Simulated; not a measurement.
## Run report: BSiH₅O₃ (charge +1), single-point calculation

- system: BSiH₅O₃, charge +1, multiplicity 2
- method: UKS B3LYP-d3bjatm/def2-SVP

The geometry comes from this level: PBE0-D4/def2-TZVP.

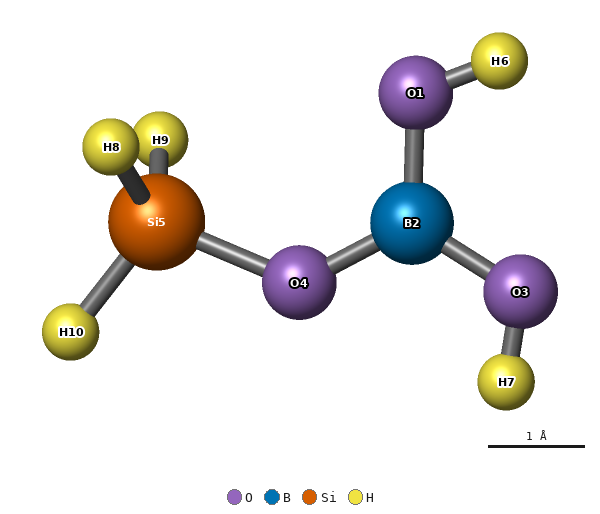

Fig. 1: The structure (ball-and-stick view, seen at a tilt; atoms are numbered from 1 in the order of the input). Bond lengths as drawn: B–O 1.36 to 1.37 Å, H–O 0.96 Å, H–Si 1.48 Å and O–Si 1.65 Å.

### Input
```yaml
crystal:
  periodic: [true, true, true]
  atoms:
    - {symbol: O, position_ang: [-0.910994, -0.508074, -1.338158]}
    - {symbol: B, position_ang: [0.362294, -0.195710, -0.959682]}
    - {symbol: O, position_ang: [1.376314, -0.262981, -1.872214]}
    - {symbol: O, position_ang: [0.603746, 0.180562, 0.329889]}
    - {symbol: Si, position_ang: [-0.434667, 0.338577, 1.605709]}
    - {symbol: H, position_ang: [-0.969803, -0.758467, -2.262659]}
    - {symbol: H, position_ang: [2.222768, -0.021458, -1.490314]}
    - {symbol: H, position_ang: [-1.472620, 1.358173, 1.313138]}
    - {symbol: H, position_ang: [-1.081120, -0.960103, 1.918867]}
    - {symbol: H, position_ang: [0.387181, 0.778482, 2.758324]}
basis:
  gaussian: {orbitals: def2-SVP, fitting: {mean_field: cc-pVTZ-jkfit}, nuclear_model: gaussian}
total_charge: 1
magnetization: {spin_polarized: true, initial_magnetization: 1}
hamiltonian: {xc: {name: B3LYP}, dispersion: d3bjatm}
```

Machine: 4 threads of Arm Neoverse V1, 23 GiB of memory available, shared host.

Command:
```bash
dft run in.yaml --threads 4 --pin off --events-out ev --progress --plain --max-ram 10444MiB
```

### Log
```
Error: YAML parse error: error: line 2 column 3: crystal: missing field `lattice` (a structure is typed as `lattice` and `atoms`, a molecule's as `atoms` in Å alone, or read from a run's directory, `checkpoint`)
 --> <input>:2:3
  |
1 | crystal:
2 |   periodic: [true, true, true]
  |   ^ crystal: missing field `lattice` (a structure is typed as `lattice` and `atoms`, a molecule's as `atoms` in Å alone, or read from a run's directory, `checkpoint`)
3 |   atoms:
4 |     - {symbol: O, position_ang: [-0.910994, -0.508074, -1.338158]}
  |
```

### What the run reported

- outcome: refused by the program

### Diagnosis

The input was spoiled on purpose: periodic. The program refused the input: “YAML parse error: error: line 2 column 3: crystal: missing field `lattice` (a structure is typed as `lattice` and `atoms`, a molecule's as `atoms` in Å alone, or read from a run's directory, `checkpoint`) --> <input>:2:3 | 1 | crystal: 2 | periodic: [true, true, true] | ^ crystal: missing field `lattice` (a structure …”

Cost: the run behind this (10 atoms in its input) lasted 0.05 s of wall time on 4 threads of Arm Neoverse V1. The machine was shared with other jobs. The program was a development build.
